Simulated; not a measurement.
## Wannier-function calculation of Ag2ClF

Ag2ClF (R-3m, 4 atoms in the cell), computed with maximally localised Wannier functions of r2SCAN bands, plane waves, PAW, no spin polarisation.

The structure was built on a prototype by a generator; it need not be a known phase. The geometry comes from this level: r2SCAN. It belongs to a series of runs on one base structure; here: anion s p.

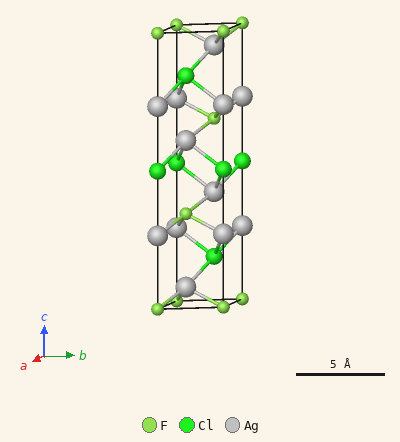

*The structure (ball-and-stick view of the cell 3 times as large as that of the calculation, set on its symmetry axes, seen slightly off an axis). An atom can appear more than once, as a periodic image.*

Input:
```yaml
crystal:
  lattice:
    - [1.943322575, 1.1219778118, 5.328309998]
    - [-1.943322575, 1.1219778118, 5.328309998]
    - [0.0, -2.2439556236, 5.328309998]
  atoms:
    - { symbol: F, position: [1.0, 0.0, 0.0] }
    - { symbol: Cl, position: [0.5, 0.5, 0.5] }
    - { symbol: Ag, position: [0.2656404833, 0.2656404833, 0.2656404833] }
    - { symbol: Ag, position: [0.7343595167, 0.7343595167, 0.7343595167] }
kpoints:
  mp_grid: { grid: [6, 6, 6] }
  band_path:
    path:
      - [[0.0, 0.0, 0.0], [0.5, 0.5, 0.5], [0.8037737498677, 0.1962262501323, 0.5]]
      - [[0.5, -0.1962262501323, 0.1962262501323], [0.5, 3.516984575029e-18, -3.182251188568e-17], [0.0, 0.0, 0.0], [0.3481131250662, -0.3481131250662, 8.878528144594e-35]]
      - [[0.6518868749338, 3.063801399215e-17, 0.3481131250662], [0.5, 7.771296207147e-17, 0.5], [0.0, 0.0, 0.0]]
    npoints: 10
hamiltonian:
  xc: r2scan
scf:
  occupations: { method: fermi_dirac, width: 0.02 }
  n_extra_bands: 6
output:
  forces: false
  stress: false
  eigenvalues: true
  wannier:
    kmesh: [6, 6, 6]
    projections:
      - { species: F, l: s, shell: 2 }
      - { species: F, l: p, shell: 2 }
      - { species: Cl, l: s, shell: 3 }
      - { species: Cl, l: p, shell: 3 }
    minimise: true
    write_hr: true
    conv_tol: 1.0e-08
    max_iter: 3000
```

File wannier.win:
```
! dft wannier90 interface
! projections by site (counted from 0) and shell: 0 2S, 0 2P, 1 3S, 1 3P
! states of the run's bands (counted from 1): 9-10, combinations of 11-26
! their least projectability: 0.7579
num_bands = 8
num_wann  = 8
num_iter  = 2000
conv_tol = 1e-8
conv_window = 5
guiding_centres = true
write_hr = true

begin unit_cell_cart
Ang
       1.9433225750012755       1.1219778117992634              5.328309998
      -1.9433225750012755       1.1219778117992634              5.328309998
                      0.0       -2.243955623598527              5.328309998
end unit_cell_cart

begin atoms_frac
F                        1.0                      0.0                      0.0
Cl                       0.5                      0.5                      0.5
Ag              0.2656404833             0.2656404833             0.2656404833
Ag              0.7343595167             0.7343595167             0.7343595167
end atoms_frac

mp_grid = 6 6 6
```

Run as:
```bash
dft run input.yaml --threads 4 --pin off --max-ram 3686MiB --backend cpu --events-out ev --progress --plain --runs-dir out
```

What the program printed:
```
basis.fft_grid_basis auto: the FFT boxes are laid along the combinations [[1, 0, -1], [0, 1, -1], [0, 0, 1]] of the cell's own vectors, 3.887, 3.887 and 5.782 Å long. The dense box has 30×30×45 points. Along the cell's own vectors, as sized, it would have 45×45×45, 2.25 times as many. Of the 12 symmetry operations that the crystal satisfies within crystal.symmetry.tolerance (time reversal apart; of a slab, those that keep its plane) the dense box along the cell's own vectors carries 12, and the one as laid loses 8 of those. basis.fft_grid_basis: typed keeps the cell's own vectors: state it where this run's energies or levels are differenced outside the engine with another run's, or held beside a run that keeps those vectors.
scf.n_extra_bands = 6 over 26 filled bands (N_el = 52.0): the run solves 32 bands
Engine: dft, x86_64-unknown-linux-gnu
Pseudopotentials: kind: paw
Pseudopotential: F, paw, valence charge 7, recommended cutoff 500 eV (meta_gga), F.paw
Pseudopotential: Cl, paw, valence charge 7, recommended cutoff 500 eV (meta_gga), Cl.paw
Pseudopotential: Ag, paw, valence charge 19, recommended cutoff 500 eV (meta_gga), Ag.paw
Functional definition: r2SCAN
  parameter k0 = 0.174
  parameter k1 = 0.065
  parameter a1 = 4.9479
  exchange = r2scan_x(k0 = k0, k1 = k1, a1 = a1)
  correlation = r2scan_c
Crystal: 4 atoms, lattice volume = 69.706 Å³
Basis set: ecut = 500 eV, 1783 PW (Γ), FFT grids on a1−a3, a2−a3, a3, exchange–correlation on 120×120×180 points (64 copies of the dense FFT grid, shifted against one another)
Bands: 32, of which v1, the nominal top of the filled ones, is band 26 counted from 1 (25 counted from 0)
Symmetry: 12 space group operations
Space group: R-3m (ITA 166), of the structure as read, at distance tolerance 4.1e-5 Å
k-points: 32 of 216
Non-local potential: F, projectors of the file, l = 0: 2, l = 1: 2, l = 2: 1
Non-local potential: Cl, projectors of the file, l = 0: 2, l = 1: 2, l = 2: 2
Non-local potential: Ag, projectors of the file, l = 0: 3, l = 1: 2, l = 2: 2, l = 3: 1
PAW form: soft (Blöchl's): semilocal exchange-correlation on the pseudo side does not see the compensation charge
PAW frozen core: F, regenerated for the run's functional (the file was generated under x = pbe(κ = 0.804, μ = 0.2195149727645171), c = pbe(β = 0.06672455060314922))
PAW frozen core: Cl, regenerated for the run's functional (the file was generated under x = pbe(κ = 0.804, μ = 0.2195149727645171), c = pbe(β = 0.06672455060314922))
PAW frozen core: Ag, regenerated for the run's functional (the file was generated under x = pbe(κ = 0.804, μ = 0.2195149727645171), c = pbe(β = 0.06672455060314922))
PAW one-centre angular grid: F, 302 points (default); XC on 160 Gauss nodes
PAW one-centre angular grid: Cl, 302 points (default); XC on 160 Gauss nodes
PAW one-centre angular grid: Ag, 590 points (default); XC on 160 Gauss nodes
Initial density: superposition of atomic densities (neutral atoms: chi_scale 0, normalization atom), corrected by the library's trained network
Initial wavefunctions: pseudopotential atomic-orbital guess
Functional: x = r2scan, c = r2scan; τ floored in thin density (d = 2e-4 eV/Å³)
SCF iter   1: F=—  HF=-17101.846863 eV  |F-HF|=—  |Δ(HF+E_count)|=         —  Δρ=1.19e-2  dr2=8.74e-2  dr2_τ=3.69e-2  ethr=1.77e-3  ⟨swp⟩=5.6  Hψ=4080  notcnv=0
preconditioner: auto → Resta (q_TF=auto, 2.598 Å⁻¹)  ε∞=5.9  [insulator: Δε(μ)=0.450 eV  Ē_g=12.076 eV  σ=0.020 eV  W_gap=1.00  n_scr=22 (ndim 8)  ℏωp=26.7 eV  f_vac=0.028  D(μ)=0.00/eV (n_scr^D=0)  ε∞_Penn≈5.9]
SCF iter   2: F=—  HF=-17101.842937 eV  |F-HF|=—  |Δ(HF+E_count)|=   3.93e-3  Δρ=5.39e-3  dr2=9.88e-3  dr2_τ=2.40e-3  ethr=1.68e-4  ⟨swp⟩=2.0  Hψ=1999  notcnv=0  defer=49
SCF iter   3: F=—  HF=-17101.842920 eV  |F-HF|=—  |Δ(HF+E_count)|=   1.68e-5  Δρ=2.29e-3  dr2=2.40e-3  dr2_τ=2.48e-4  ethr=1.90e-5  ⟨swp⟩=2.0  Hψ=1117  notcnv=0  defer=49
SCF iter   4: F=—  HF=-17101.842720 eV  |F-HF|=—  |Δ(HF+E_count)|=   2.00e-4  Δρ=5.74e-4  dr2=1.34e-4  dr2_τ=2.57e-5  ethr=4.62e-6  ⟨swp⟩=2.0  Hψ=1568  notcnv=0  defer=49
SCF iter   5: F=—  HF=-17101.842725 eV  |F-HF|=—  |Δ(HF+E_count)|=   5.10e-6  Δρ=1.69e-4  dr2=1.32e-5  dr2_τ=1.69e-6  ethr=2.58e-7  ⟨swp⟩=2.0  Hψ=1543  notcnv=0  defer=49
SCF iter   6: F=—  HF=-17101.842732 eV  |F-HF|=—  |Δ(HF+E_count)|=   6.46e-6  Δρ=3.64e-5  dr2=7.65e-7  dr2_τ=9.87e-8  ethr=2.55e-8  ⟨swp⟩=2.0  Hψ=1544  notcnv=0  defer=49
SCF iter   7: F=-17101.842732 eV  HF=-17101.842732 eV  |F-HF|=1.00e-8  |Δ(HF+E_count)|=   2.39e-7  Δρ=7.69e-6  dr2=3.46e-8  dr2_τ=3.58e-9  ethr=1.92e-10  ⟨swp⟩=7.2  Hψ=3455  notcnv=0
SCF 1 converged in 7 iterations: F = -17101.842732 eV  dr2 = 3.46e-8
  greatest PAW one-centre occupation: 1.003 electrons in one spin orbital (limit 2), on the Ag atom at site 3 (counted from 0), in its partial waves of l = 1
```

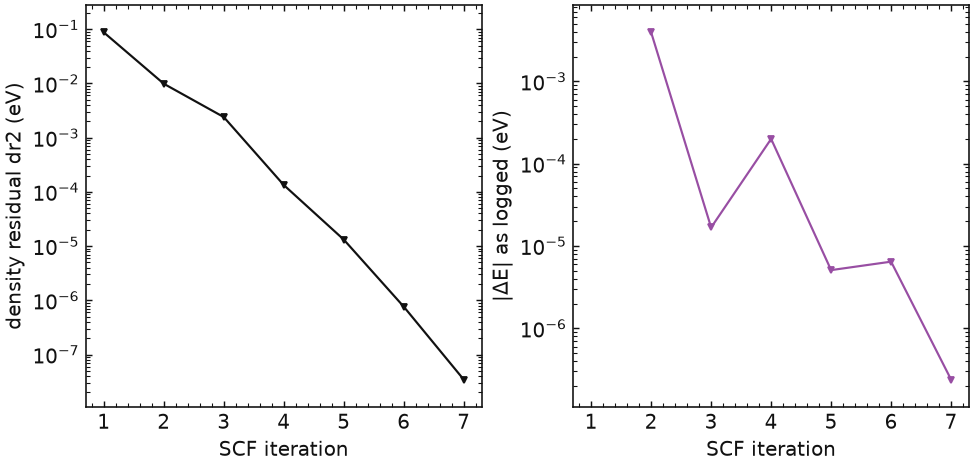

*Convergence of the self-consistent field: density residual dr2 and size of the energy change against the SCF iteration.*

The residual falls at every step.

```
NSCF: frozen V_eff on 73 k-points
NSCF: frozen V_eff on 35 k-points
WARN: eigensolver did not converge (k=29): 1 band(s) unlocked after 20 sweeps at ethr=1.62e-12 eV (storage-precision floor; scheduled 1.00e-12 eV) (lowest unlocked band 31, counted from 0; max residual 1.57e-5 eV among the unlocked bands, 1.57e-5 eV over every band; other slots of this pass that fall short are told together in one closing line; warning suppressed until the next SCF loop or pass starts)
the Wannier pass solved 35 of the 216 points of its mesh, and has the states at the others by symmetry: states obtained by the crystal's operations at points that were solved too leave a residual of 6.35e-13 eV (read by the count's bands and the next), within 8.33e-6 eV
SCF converged after 7 iterations
Free energy (F): -17101.842732 eV
Harris-Foulkes:  -17101.842732 eV  (|F-HF|=1.00e-8)
Internal energy: -17101.842731 eV  (E = F + TS)
E sigma→0 (E₀):  -17101.842732 eV
Entropy (-TS):   -0.000001 eV (-0.000 meV/atom)
Fermi energy:    8.990554 eV
--- Per-component energies (eV) ---
  E_band       = -727.037821
  E_kinetic    = 1426.195431
  E_local      = -6452.723632  (includes V_loc(G=0)·N_el)
  E_nonlocal   = 273.146313
  E_hartree    = 2837.308449
  E_xc         = -536.126324
  E_vxc        = -769.838477  (∫ρ·V_xc dr)
  E_paw        = -8721.896656  (= ΣΔE_a)
  E_vpaw       = -930.891610  (= ΣTr[D̂ρ^β])
  E_aug_tail   = 0.001298  (compensation charges beyond the density's cutoff)
  E_vtau       = 52.458866  (kinetic-family band-sum trace: ∫τ·v_τ [+ j·A + Jᵃ·Aᵃ] dr)
  E_ewald      = -5926.561190
  E_core_change = -1.186420  (= ΣΔE_core)
  E_smearing   = -0.000001  (= −TS)
  E_closure    = 0.000000  (closes the sum)
  Σ components = -17101.842732   (vs F -17101.842732, Δ=0.00e0)
--- Band table (eV; the first three rows and the last of 32) ---
  k-point 0: bands = ["-83.1568", "-83.1540", "-45.8913", "-45.8666", "-45.8311", "-45.8311", "-45.8205", "-45.8205", "-14.4715", "-6.7904", "3.4865", "3.8507", "3.8507", "5.9505", "5.9505", "6.1049", "6.1049", "6.1311", "6.7849", "6.8083", "6.8083", "7.2134", "7.2160", "7.2160", "8.7921", "8.7921", "9.1649", "14.0152", "17.3452", "17.8277", "17.8277", "21.2278"]
  k-point 1: bands = ["-83.1566", "-83.1541", "-45.8900", "-45.8686", "-45.8315", "-45.8307", "-45.8213", "-45.8203", "-14.4636", "-6.7347", "3.6702", "3.9346", "4.0203", "5.0149", "5.4741", "5.6054", "6.3588", "6.4669", "6.8286", "6.9180", "7.0751", "7.1687", "7.2477", "7.4743", "8.1798", "8.6549", "10.1883", "14.8969", "15.7789", "18.2919", "18.3691", "20.1154"]
  k-point 2: bands = ["-83.1561", "-83.1545", "-45.8866", "-45.8733", "-45.8324", "-45.8300", "-45.8230", "-45.8201", "-14.4481", "-6.6166", "3.8264", "4.1152", "4.3127", "4.4599", "5.0445", "5.0765", "6.3792", "6.5849", "6.7834", "6.9827", "7.0087", "7.1176", "7.4165", "7.4727", "7.8638", "8.4120", "12.0571", "14.5075", "16.3964", "17.5988", "18.5372", "18.8097"]
  k-point 31: bands = ["-83.1567", "-83.1540", "-45.8896", "-45.8683", "-45.8308", "-45.8308", "-45.8207", "-45.8207", "-14.4697", "-6.7926", "4.1008", "4.1008", "4.4396", "4.4865", "5.1830", "5.1830", "6.2773", "6.2773", "6.7904", "6.9480", "6.9786", "6.9786", "7.7487", "7.7487", "8.3364", "8.3364", "11.3773", "12.5738", "19.1370", "19.1370", "19.2096", "20.4011"]
Wannier search: line search 1 of at most 3000: gauge-dependent spread (as the search counts it) 2.2803733 Å², largest recent change 5.7e-2 Å² and fall left 9.4e-5 Å² against conv_tol 1.0e-8 Å², 0 stops escaped
```

File wannier.spreads.toml:
```
omega_i_ang2 = 11.933908976017449
omega_d_ang2 = 0.00024208846643829305
omega_od_ang2 = 1.2544792693353957
omega_total_ang2 = 13.188630333819283
least_projectability = 0.7578500098548381
b_vectors_match_mmn = true
n_iter = 41
converged = true
rejected_fitted_steps = 0

[[wannier]]
r = [1.943341146681762, 1.1219665682791031, 5.6087270468482]
spread = 1.2151286850757117

[[wannier]]
r = [2.179340317316793, 0.9857087702926913, 5.234405016726854]
spread = 1.368571604640458

[[wannier]]
r = [1.7072889553450352, 0.9857168394231048, 5.234436387028354]
spread = 1.368591620202757

[[wannier]]
r = [1.9433196166727436, 1.3945192228369498, 5.234437699400674]
spread = 1.3685947823649087

[[wannier]]
r = [-0.000032817229645388766, 0.4212288323597166, 7.841224460479099]
spread = 1.9503183566907296

[[wannier]]
r = [-0.3647834490222904, -0.210638529383712, 7.841235254947932]
spread = 1.9503228351967792

[[wannier]]
r = [0.3648031717825071, -0.21058939120635922, 7.8412142796126245]
spread = 1.9503260997169392

[[wannier]]
r = [0.000012930322060196298, -0.0000009519433931179584, 8.446225806161259]
spread = 2.016776349931348

[[curvature_check]]
after_line_search = 12
omega_tilde_before_ang2 = 2.2796151237086346
krylov_steps = 54
lowest_ritz_value_ang2 = -2.0080204186117796
residual_ang2 = 6.939017327663755e-18
settled = true
first_negative_step = 3
curvature_along_ang2 = -1.1764846729387932
angle_rad = 1.3899001081330615
omega_tilde_after_ang2 = 1.3331739116880432
outcome = "escaped"

[[curvature_check]]
after_line_search = 41
omega_tilde_before_ang2 = 1.254721357801834
krylov_steps = 40
lowest_ritz_value_ang2 = 0.005999911728846017
residual_ang2 = 1.8840274767469546e-11
settled = true
outcome = "no-negative-curvature"
```

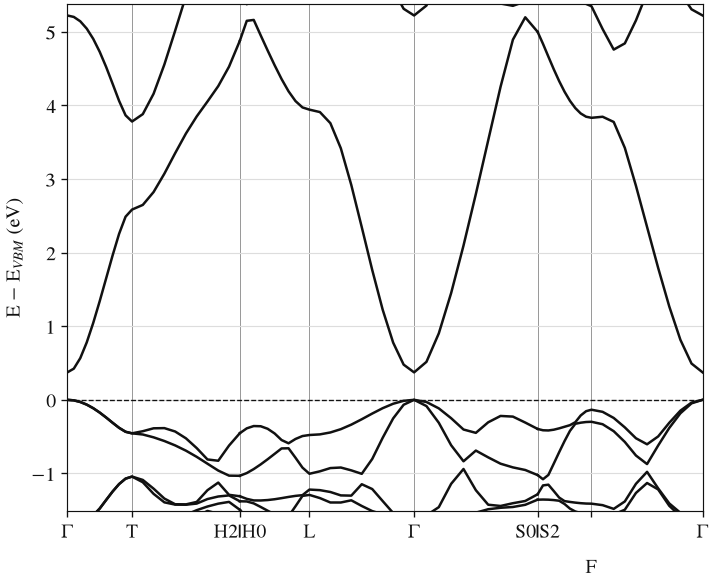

*Band structure along Γ–T–H2|H0–L–Γ–S0|S2–F–Γ, with energies from the valence-band top.*

There is a gap of 0.37 eV on this path, direct, at Γ.

Results in brief:

```tsv
quantity	value
outcome	converged
space group (tolerance 0.01 Å)	R-3m (166)
electrons treated	52
free energy	−17101.8427 eV
total spread of the Wannier functions	13.189 Å²
Fermi energy	8.991 eV
band gap	0.37 eV
hardware	4 threads of AMD EPYC (Zen 5), 16 GiB of memory available, shared host
wall time	2.5 s (CPU time 9 s)
peak memory	0.67 GiB
```

Remarks:

Warnings of the run: the eigensolver left some states unconverged.
